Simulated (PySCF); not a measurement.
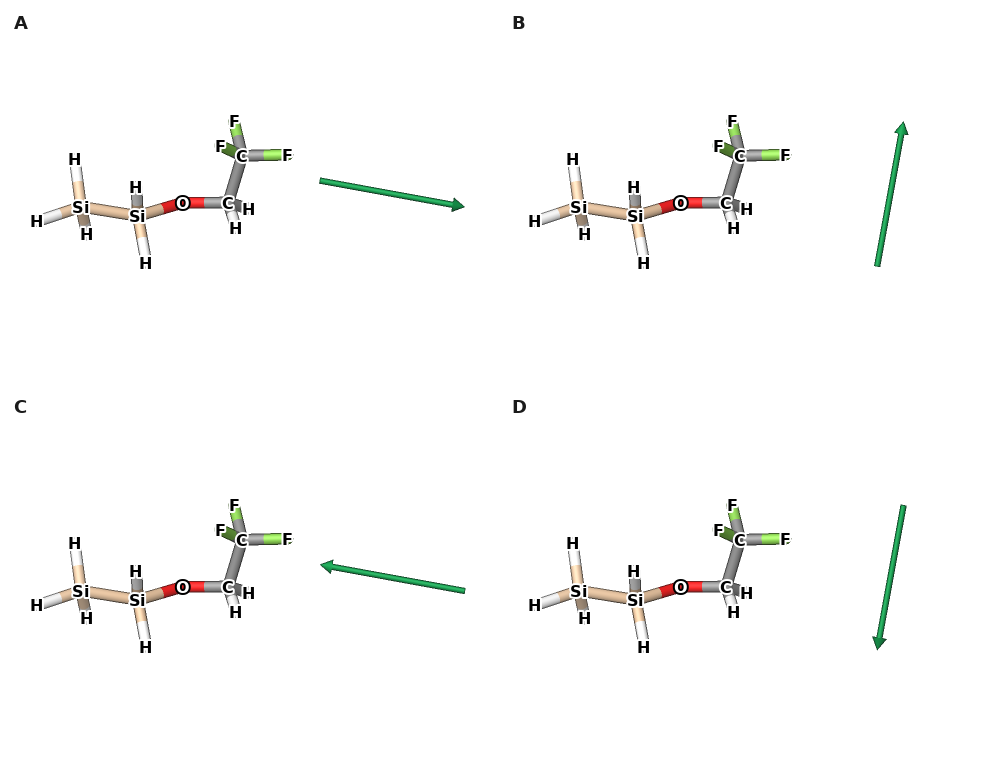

The same molecule four times, each with an arrow. Computed geometry: GFN2-xTB optimisation. No frequency run is at hand to confirm it as a minimum. Level of theory: CAM-B3LYP/def2-SVPD, gas phase (PySCF 2.14.0).

Question: Which arrow points along the dipole moment, from the negative to the positive end?

Answer: D. The dipole moment is 2.04 D.

The geometry is semi-empirical. Around Si such bond lengths and angles can be off by a tenth of an ångström or more and by several degrees, and values that hang on the shape move with them.

The TDDFT CAM-B3LYP/def2-SVPD run behind this (15 atoms in its input) took 2.3 min (wall time) on one thread of Intel Xeon at 2.5 GHz, with a peak memory of 1.1 GiB. The host was shared with other jobs.
